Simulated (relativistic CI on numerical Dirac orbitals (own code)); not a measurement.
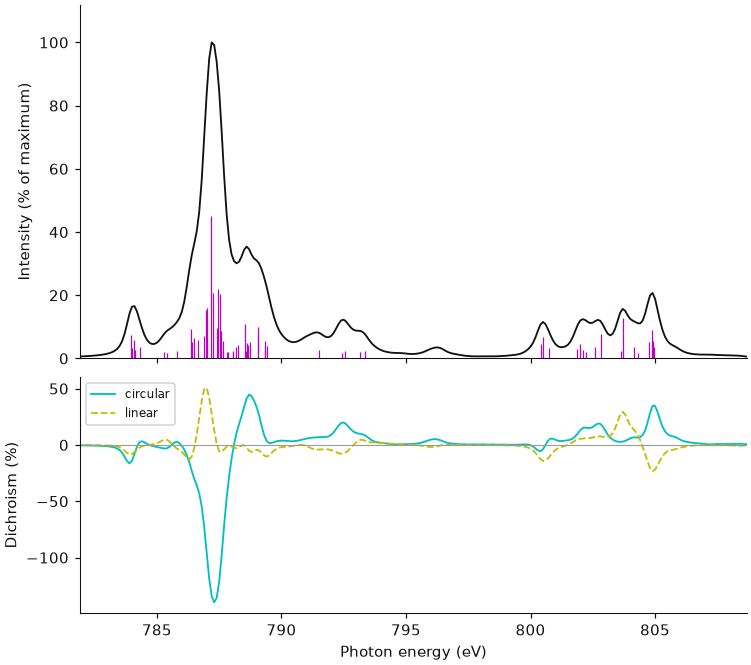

L₂,₃ X-ray absorption of Co⁴⁺, [Ar] 3d⁵, in a field of Td symmetry with 10Dq = −14,900 cm⁻¹. Sticks are the strongest transitions, on a scale of their own. Multiplet model: relativistic Dirac–Coulomb–Breit theory, one configuration a step, Slater integrals scaled by 0.9, 80 K, Voigt broadening (Lorentzian 0.4 eV, Gaussian 0.3 eV full widths), computed with a radial Dirac CI code. Dichroism is for the ground state at zero temperature, magnetised by an exchange field of 10 meV on Sz (linear: z less the mean of x and y).

**What does the spectrum show?**

The main maxima lie at 784.1 eV (17), 787.2 eV (100), 788.6 eV (35), 791.4 eV (8), 792.5 eV (12), 800.5 eV (12), 802.1 eV (12), 802.7 eV (12), 803.7 eV (16) and 804.9 eV (21), heights in % of the largest; the centroid is at 791.5 eV. The lower edge holds 0.78 of the intensity (branching ratio, edges parted at 798 eV, split at the minimum of the curve and uncertain by about 0.02), and the core spin-orbit splitting of the orbitals is 15.3 eV. The ground state has S = 2.50. The circular dichroism (Δm = −1 less Δm = +1) is largest at 787.3 eV, −140 % of the isotropic maximum; its integrals over the lower and upper edge are −0.072 and 0.068 of the sum over the three polarisations. The magnetised ground state has ⟨Lz⟩ = 0.00 and ⟨Sz⟩ = −2.50.

Known limits: free-ion energies, so absolute edge positions are off by a few eV from solids.
